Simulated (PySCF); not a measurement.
**Run report: C$_{5}$H$_{4}$O$_{3}$, NMR shielding calculation**

System: C$_{5}$H$_{4}$O$_{3}$.
Method: GIAO mPW1PW91/pcJ-1 NMR shielding, non-relativistic, gas phase (PySCF 2.14.0).

Some settings of this run were made unusual or wrong on purpose. The geometry comes from this level: GFN2-xTB. Figures and captions count atoms from 1; the log counts them from 0 in places.

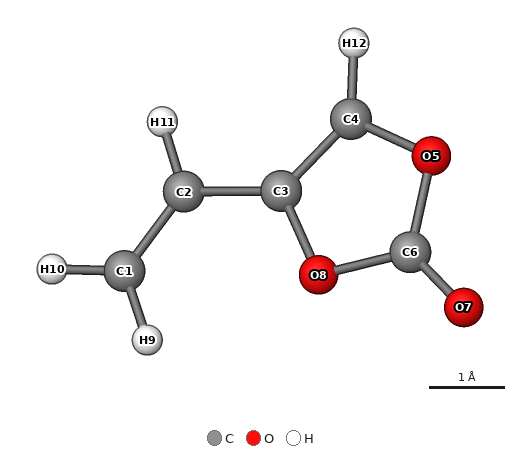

Fig. 1: The input geometry (ball-and-stick view, seen at a tilt; atoms are numbered from 1 in the order of the input). Bond lengths as drawn: C–C 1.33 to 1.44 Å, C–H 1.07 to 1.08 Å and C–O 1.19 to 1.38 Å.

Input file
```
{"job": {"kind": "nmr", "xc": "mPW1PW91", "basis": "pcJ-1", "pop": true, "grid": 0, "scf": {"max_cycle": 63}}, "charge": 0, "multiplicity": 1}
C      2.074866    -0.171884    -0.848357
C      1.339688     0.353344     0.125545
C     -0.081452     0.150736     0.240167
C     -0.980045     0.591585     1.141598
O     -2.215395     0.117601     0.807305
C     -2.066751    -0.625525    -0.317985
O     -2.938035    -1.191504    -0.891583
O     -0.765349    -0.614986    -0.677754
H      1.629658    -0.786294    -1.612013
H      3.134708    -0.001501    -0.906331
H      1.766589     0.972086     0.900798
H     -0.897284     1.205656     2.012583
```

The first line tells a small driver script what to run in PySCF; the rest is the geometry in Å.

Launch command:
```bash
OMP_NUM_THREADS=1 python <driver script> task.json out
```

The program's output
```
final grid: 11168 points
cycle   1  E = -418.2055283794  dE =  1.814e+00  |g| = 1.023e+00  |ddm| = 3.284e+00
cycle   2  E = -417.7429560480  dE =  4.626e-01  |g| = 1.890e+00  |ddm| = 1.743e+00
cycle   3  E = -418.3792280546  dE = -6.363e-01  |g| = 3.044e-01  |ddm| = 1.301e+00
cycle   4  E = -418.3945697761  dE = -1.534e-02  |g| = 1.065e-01  |ddm| = 2.422e-01
cycle   5  E = -418.3963262083  dE = -1.756e-03  |g| = 1.960e-02  |ddm| = 5.820e-02
cycle   6  E = -418.3964044696  dE = -7.826e-05  |g| = 8.143e-03  |ddm| = 1.940e-02
cycle   7  E = -418.3964170704  dE = -1.260e-05  |g| = 2.940e-03  |ddm| = 6.865e-03
cycle   8  E = -418.3964188339  dE = -1.764e-06  |g| = 7.512e-04  |ddm| = 2.261e-03
cycle   9  E = -418.3964189328  dE = -9.889e-08  |g| = 3.390e-04  |ddm| = 7.949e-04
cycle  10  E = -418.3964189551  dE = -2.232e-08  |g| = 1.325e-04  |ddm| = 3.319e-04
cycle  11  E = -418.3964189594  dE = -4.340e-09  |g| = 2.324e-05  |ddm| = 1.170e-04
cycle  12  E = -418.3964189596  dE = -1.147e-10  |g| = 8.114e-06  |ddm| = 2.037e-05
converged SCF energy = -418.3964189596

GIAO shielding tensors (ppm)
atom      isotropic    diamagn.    paramagn.     s11        s22        s33       span
  0 C       60.480     254.642    -194.163    -50.713     56.107    176.046    226.759
  1 C       58.825     254.698    -195.873    -56.775     72.701    160.549    217.324
  2 C       34.131     251.379    -217.248    -46.630     52.057     96.966    143.596
  3 C       51.308     257.570    -206.262    -19.022     65.421    107.526    126.548
  4 O      101.727     398.474    -296.747    -34.628    134.244    205.563    240.191
  5 C       30.388     248.311    -217.923    -64.202     35.872    119.495    183.697
  6 O       36.486     396.422    -359.936   -132.298    -62.909    304.665    436.964
  7 O      110.767     401.664    -290.897    -20.029    133.908    218.424    238.453
  8 H       25.544      30.380      -4.836     22.936     23.615     30.080      7.145
  9 H       26.003      29.067      -3.064     23.803     25.183     29.023      5.220
 10 H       25.388      30.415      -5.027     23.394     25.007     27.762      4.368
 11 H       24.732      30.770      -6.038     22.723     25.544     25.928      3.204
```

Outcome

- outcome: converged
- total energy: −418.396419 hartree
- HOMO: −6.99 eV
- LUMO: −1.46 eV
- dipole moment: 4.94 D
- isotropic shielding, C: 30.4 to 60.5 ppm
- isotropic shielding, O: 36.5 to 110.8 ppm
- isotropic shielding, H: 24.7 to 26.0 ppm
- hardware: 1 CPU thread, shared host
- wall time: 15 s
- peak memory: 0.97 GiB

Some settings of this run were drawn to be unusual or wrong; see grid = 0. It converged; results that depend on the unusual settings are not reference values.

Hardware: one thread of AMD EPYC 9R45. The machine was shared with other jobs.
